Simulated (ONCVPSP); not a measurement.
# Run report: Zr, pseudopotential generation

- system: zirconium (Zr, Z = 40), core [Ar] 3d10, reference valence 4s2 4p6 4d2 5s2, valence charge 12.
- method: ONCV potential, PBE, fully relativistic, made with ONCVPSP 4.0.1

**The input**
```
# ATOM AND REFERENCE CONFIGURATION
# atsym  z   nc   nv     iexc    psfile
  Zr 40.00    6    4        4      upf
#
#   n    l    f
    1    0    2.00
    2    0    2.00
    2    1    6.00
    3    0    2.00
    3    1    6.00
    3    2   10.00
    4    0    2.00
    4    1    6.00
    4    2    2.00
    5    0    2.00
#
# PSEUDOPOTENTIAL AND OPTIMIZATION
# lmax
    2
#
#   l,   rc,      ep,       ncon, nbas, qcut
    0    1.65    0.00    4    7    9.50
    1    1.60    0.00    5    9    8.90
    2    2.00    0.00    4    9    4.30
#
# LOCAL POTENTIAL
# lloc, lpopt,  rc(5),   dvloc0
    4    1    1.00    0.00
#
# VANDERBILT-KLEINMAN-BYLANDER PROJECTORs
# l, nproj, debl
    0    2    0.90
    1    3    3.10
    2    2    0.60
#
# MODEL CORE CHARGE
# icmod, fcfact, rcfact
    0    0.00    0.00
#
# LOG DERIVATIVE ANALYSIS
# epsh1, epsh2, depsh
   -4.00    5.00    0.02
#
# OUTPUT GRID
# rlmax, drl
    6.00    0.01
#
# TEST CONFIGURATIONS
# ncnf
    4
# nvcnf
#   n    l    f
    4
    4    0    2.00
    4    1    6.00
    4    2    2.00
    5    0    1.00
#
    4
    4    0    2.00
    4    1    6.00
    4    2    2.00
    5    0    0.00
#
    4
    4    0    2.00
    4    1    6.00
    4    2    1.00
    5    0    0.00
#
    5
    4    0    2.00
    4    1    6.00
    4    2    2.00
    5    0    0.00
    5    1    2.00
#
```

Run as:
```bash
oncvpspr.x < Zr.dat > Zr.out
```

**The program's output (extracts)**
```
ONCVPSP  (Optimized Norm-Conservinng Vanderbilt PSeudopotential)
relativistic version 4.0.1

#   n    l    f        energy (Ha)
    1    0    2.00    -6.5477212D+02
    2    0    2.00    -9.0708369D+01
    2    1    6.00    -7.9876864D+01    -8.3032086D+01
    3    0    2.00    -1.4866731D+01
    3    1    6.00    -1.1507125D+01    -1.2009417D+01
    3    2   10.00    -6.3794206D+00    -6.4711729D+00
    4    0    2.00    -2.0021208D+00
    4    1    6.00    -1.1717457D+00    -1.2369230D+00
    4    2    2.00    -1.3039644D-01    -1.3513378D-01
    5    0    2.00    -1.6313057D-01

Reference configufation results
  iterations    24
  all-electron total energy (Ha)   -3.59895598D+03

Begin loop to  construct optimized pseudo wave functions
and semi-local pseudopoentials for all angular momenta

Calculating optimized projector #   1

 for l=   0

    Fraction of norm inside rc  0.855184
    Optimizing pswf for qcut=   9.49 a_B^-1,  ecut=  45.06 Ha
    Residual kinetic energy error=  6.58D-08 Ha
 ERROR pspot:  first pseudo wave function has node,          program will stop
 ERROR pspot: try changing psp parameters for this l
```

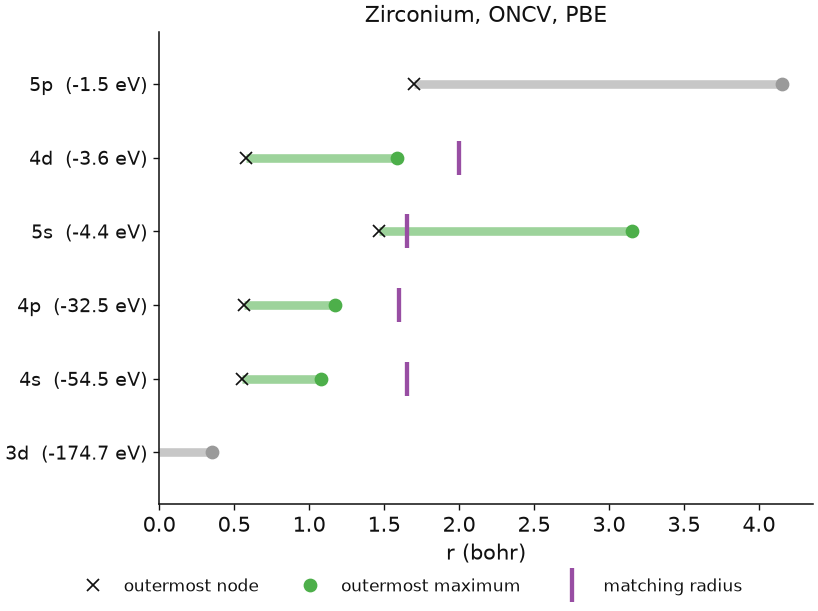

*Outer shells of the all-electron reference atom: each bar runs from the outermost node (or the nucleus) to the outermost maximum of u(r); the tick is the radius chosen for the pseudo-wave. Shells without a tick have no pseudo-wave of their own. Levels, nodes and maxima are from ld1.x, scalar-relativistic.*

- Radii against the shells: 4s: 1.65 bohr, outside the maximum; 4p: 1.60 bohr, outside the maximum; 5s: 1.65 bohr, between node and maximum; 4d: 2.00 bohr, outside the maximum.

**Outcome**

```tsv
quantity	value
outcome	ended with an error
hardware	1 CPU thread, shared host
```

**What went wrong**

The generator stopped with the message “ERROR pspot: first pseudo wave function has node, program will stop”. In words: the optimised pseudo-wave of the first projector has a node, so the radial equation cannot be inverted for a potential. It was at work on the s channel when it stopped.

Run time: the ONCVPSP run behind this lasted 0.16 s of wall time on one thread (processor not recorded).
